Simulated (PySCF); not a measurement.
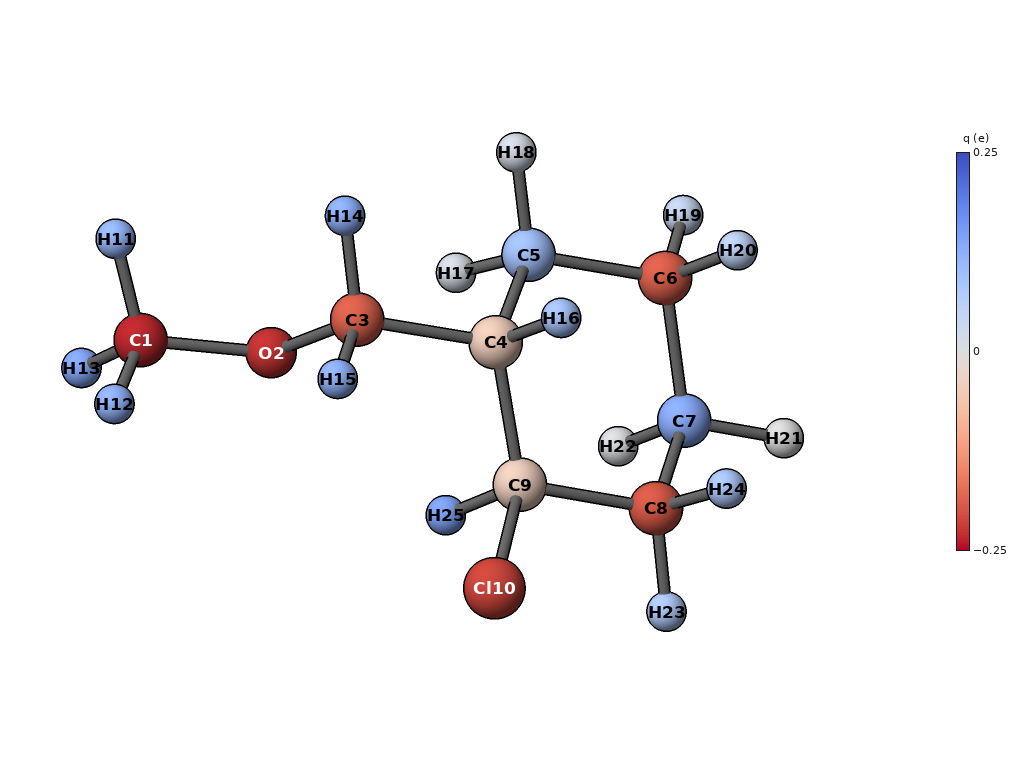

Atoms are coloured by their ESP-fitted charges. The geometry was computed by an optimisation with PBE0-D3(BJ)/def2-SVP. No frequency run is at hand to confirm it as a minimum. Properties computed with PBE0/pcSseg-1 in benzene (IEF-PCM) (PySCF 2.14.0).

Give the ESP-fitted charges atom by atom.

```tsv
atom	value (e)
C1	−0.23
O2	−0.22
C3	−0.18
C4	−0.04
C5	0.09
C6	−0.18
C7	0.13
C8	−0.19
C9	−0.04
Cl10	−0.21
H11	0.11
H12	0.11
H13	0.13
H14	0.12
H15	0.12
H16	0.08
H17	0.01
H18	0.01
H19	0.04
H20	0.05
H21	0.00
H22	0.00
H23	0.07
H24	0.08
H25	0.14
```

Run time: the PBE0/pcSseg-1 NMR shielding run behind this (25 atoms in its input) took 2.1 min of wall time on one thread of Arm Neoverse N1, with a peak memory of 1.3 GiB. The host was shared with other jobs, which can slow a run.
